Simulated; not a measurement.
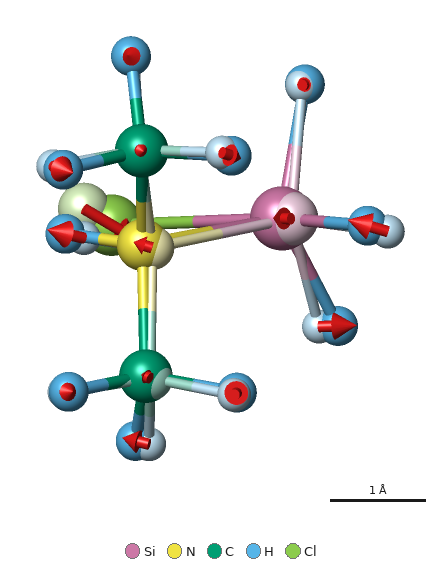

This is a relaxation of C$_{2}$H$_{10}$ClNSi (started from a transition state, displaced along its imaginary mode). The starting structure is drawn faded, the final one solid; red arrows show the displacements, 2 times their true length. The two geometries are superimposed by the best rigid fit.

A ball-and-stick model, seen from a free direction.

All numbers below come from an electronic-structure code, RKS PBE0-D4/def2-TZVP.

The input:
```yaml
crystal:
  periodic: [false, false, false]
  atoms:
    - {symbol: Si, position_ang: [0.546338, 1.180567, 0.923156]}
    - {symbol: N, position_ang: [0.037969, -0.333319, -0.075724]}
    - {symbol: C, position_ang: [0.372032, -0.211532, -1.502825]}
    - {symbol: C, position_ang: [-1.359049, -0.725590, 0.166257]}
    - {symbol: H, position_ang: [-0.384619, 2.104812, 0.164569]}
    - {symbol: H, position_ang: [0.014365, 1.184899, 2.301182]}
    - {symbol: H, position_ang: [1.892075, 1.671520, 0.582779]}
    - {symbol: H, position_ang: [0.663338, -0.985048, 0.395926]}
    - {symbol: Cl, position_ang: [1.942517, -0.862843, 1.917490]}
    - {symbol: H, position_ang: [0.142565, -1.147423, -2.016764]}
    - {symbol: H, position_ang: [-0.200988, 0.604147, -1.950005]}
    - {symbol: H, position_ang: [1.435966, -0.003317, -1.597209]}
    - {symbol: H, position_ang: [-1.580123, -1.645794, -0.378310]}
    - {symbol: H, position_ang: [-1.489987, -0.899973, 1.233575]}
    - {symbol: H, position_ang: [-2.032497, 0.068993, -0.164098]}
basis:
  gaussian: {orbitals: def2-TZVP}
hamiltonian: {xc: pbe0, dispersion: d4}
relax: {f_tol: 0.005, max_steps: 200}
```

Command:
```bash
dft run in.yaml --threads 8 --pin off --events-out ev --progress --plain --max-ram 19148MiB
```

**Atoms of which element are displaced furthest, and by how much?**

Chlorine: up to 0.35 Å, against 0.23 Å for hydrogen.

**What did the optimiser do to the structure, and how much energy did it gain?**

After 21 accepted moves (22 points after the start) the energy has fallen by 1.89 kcal/mol. Largest force component: 0.82 eV/Å at the start, 0.0046 eV/Å at the end. The line search rejected the trial step at point 7 of the run, counted from 0. The forces were under the threshold at step 11 (counted from 0), but the run went on from there. The atom that moves furthest after the best rigid fit is Cl9 (0.35 Å). Largest moves by element: Cl 0.35 Å, H 0.23 Å, Si 0.13 Å, N 0.10 Å, C 0.06 Å. Near-neighbour distances that change, for instance: Si1–Cl9 2.667 → 2.356 Å, H8–Cl9 1.992 → 2.217 Å, Si1–N2 1.884 → 1.942 Å, Si1–H5 1.515 → 1.530 Å. Among the angles between lasting bonds that change: N2–Si1–H5 93.4° → 85.5°, N2–Si1–H6 113.6° → 121.0°, H5–Si1–H6 104.1° → 97.9°.

Run time: the PBE0-D4/def2-TZVP run behind this (15 atoms in its input) needed 2 min of wall time on 8 threads of Intel Xeon at 2.5 GHz. The host was shared with other jobs. The program was a development build.
